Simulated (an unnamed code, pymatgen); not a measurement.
# What does Co2Rh2C look like in a diffractometer?

```
sample
1.0
    3.7826079300     0.0000000000     0.0000000000
    0.0000000000     3.7826079300     0.0000000000
    0.0000000000     0.0000000000     3.9187699200
Rh Co C
2 2 1
Direct
0.50000000 0.50000000 0.00000000
0.00000000 0.00000000 0.00000000
0.00000000 0.50000000 0.50000000
0.50000000 0.00000000 0.50000000
0.50000000 0.50000000 0.50000000
```

A made-up structure: cell and coordinates come from a PBEsol relaxation of a made-up starting structure.

Give the powder pattern for Mo Kα (mean) X-rays, λ = 0.71073 Å, 2θ from 2° to 40° (lines of intensity 0.5 or more; no thermal factor).

```csv
2θ (°),d (Å),I,hkl
10.406,3.9188,5.7,001
15.270,2.6747,7.5,110
18.513,2.2092,100.0,111
20.899,1.9594,19.9,002
21.660,1.8913,35.9,200
24.084,1.7033,3.0,201
25.985,1.5806,3.6,112
30.276,1.3608,25.3,202
30.820,1.3374,11.9,220
32.612,1.2657,1.3,221
34.565,1.1962,1.5,310
35.247,1.1738,13.8,113
36.193,1.1441,25.1,311
37.534,1.1046,12.1,222
38.614,1.0748,0.8,203
```

The strongest lines are 111 at 18.51°, 200 at 21.66° and 202 at 30.28°. These are simulated lines (pymatgen; kinematic powder X-ray diffraction, neutral independent atoms without anomalous dispersion, Lorentz-polarisation factor of an unpolarised beam without monochromator).

Intensity goes as |F|² × multiplicity × Lorentz-polarisation factor, with F = Σ f exp(−B s²) × Σ exp 2πi(hx + ky + lz) over the elements, s = sin θ/λ (f in electrons):

| hkl | s (Å⁻¹) | Rh: f·T × phase sum | Co: f·T × phase sum | C: f·T × phase sum | abs F | m | LP | I |
| --- | --- | --- | --- | --- | --- | --- | --- | --- |
| 111 | 0.226 | 34.44 × (2.00) | 20.18 × (2.00) | 3.22 × (-1.00) | 106.0 | 8 | 74.4 | 100.0 |
| 220 | 0.374 | 27.75 × (2.00) | 15.45 × (2.00) | 2.04 × (1.00) | 88.4 | 4 | 25.5 | 11.9 |
| 202 | 0.367 | 28.01 × (2.00) | 15.63 × (2.00) | 2.07 × (1.00) | 89.4 | 8 | 26.5 | 25.3 |

For 111, |F| is 94 % of what all atoms in phase would give; for 220 it is 100 %.

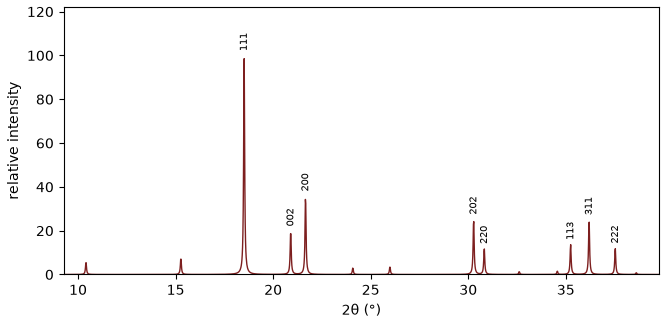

The lines, drawn with a common width; the strongest carry their indices.

Predict the lines for neutrons of λ = 1.1545 Å, 0° to 80° (lines of intensity 2 or more), with no thermal factor.

```csv
2θ (°),d (Å),I,hkl
17.556,3.7826,28.6,100
24.491,2.7216,29.9,101
24.927,2.6747,59.0,110
30.294,2.2092,46.1,111
34.268,1.9594,49.1,002
35.542,1.8913,91.8,200
38.755,1.7398,12.7,102
39.905,1.6916,12.0,210
42.840,1.5806,43.3,112
43.638,1.5531,20.5,211
50.200,1.3608,100.0,202
51.143,1.3374,48.5,220
53.592,1.2804,14.5,212
54.493,1.2609,3.5,300
55.747,1.2347,6.8,103
57.493,1.2003,6.5,301
57.709,1.1962,26.3,310
58.917,1.1738,14.4,113
60.605,1.1441,27.6,311
63.013,1.1046,70.0,222
65.970,1.0603,5.3,302
66.766,1.0491,5.2,320
67.880,1.0339,10.2,213
68.861,1.0210,40.7,312
69.446,1.0134,9.9,321
72.203,0.9797,14.5,004
74.985,0.9484,4.5,104
75.240,0.9457,27.6,400
77.238,0.9249,8.7,322
77.731,0.9199,17.5,114
77.984,0.9174,4.3,410
79.034,0.9072,4.2,303
```

The strongest lines are 202 at 50.20°, 200 at 35.54° and 222 at 63.01°. These are simulated lines (pymatgen; kinematic powder neutron diffraction, constant wavelength, bound coherent scattering lengths of natural elements, Lorentz factor 1/(sin² θ cos θ), nuclear scattering alone).

Intensity goes as |F|² × multiplicity × Lorentz factor, with F = Σ b exp(−B s²) × Σ exp 2πi(hx + ky + lz) over the elements, s = sin θ/λ (b in fm):

| hkl | s (Å⁻¹) | Rh: b·T × phase sum | Co: b·T × phase sum | C: b·T × phase sum | abs F | m | L | I |
| --- | --- | --- | --- | --- | --- | --- | --- | --- |
| 202 | 0.367 | 5.88 × (2.00) | 2.49 × (2.00) | 6.65 × (1.00) | 23.4 | 8 | 6.1 | 100.0 |
| 102 | 0.287 | 5.88 × (0.00) | 2.49 × (0.00) | 6.65 × (-1.00) | 6.6 | 8 | 9.6 | 12.7 |
| 200 | 0.264 | 5.88 × (2.00) | 2.49 × (2.00) | 6.65 × (1.00) | 23.4 | 4 | 11.3 | 91.8 |

For 202, |F| is 100 % of what all atoms in phase would give; for 102 it is 28 %.

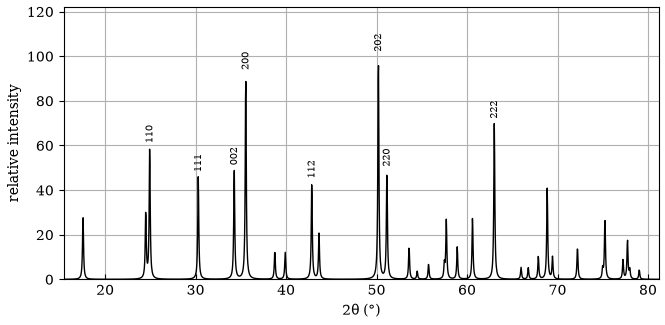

The lines, drawn with a common width; the strongest carry their indices.

Scattering powers: Rh Z = 45, b = 5.88 fm, Co Z = 27, b = 2.49 fm and C Z = 6, b = 6.646 fm.

Run times and hardware (Co2Rh2C), all on 4 threads of Arm Neoverse V2, shared host:

| program | run | level | atoms | k-mesh | cutoff | wall time |
| --- | --- | --- | --- | --- | --- | --- |
| pymatgen | X-ray powder pattern | – | – | – | – | 1.7 s |
| pymatgen | neutron powder pattern | – | – | – | – | 1.2 s |
| unnamed code | cell relaxation | PBEsol, spin-polarised | 5 | 7×7×7 | 420 eV | 18 s |

[Logs are printed without paths, hosts, clocks, repeated set-up lines and the standing remarks that a program may print on its own settings, such as how far it seeks lower states.]

[A formula made up here can match a known compound.]
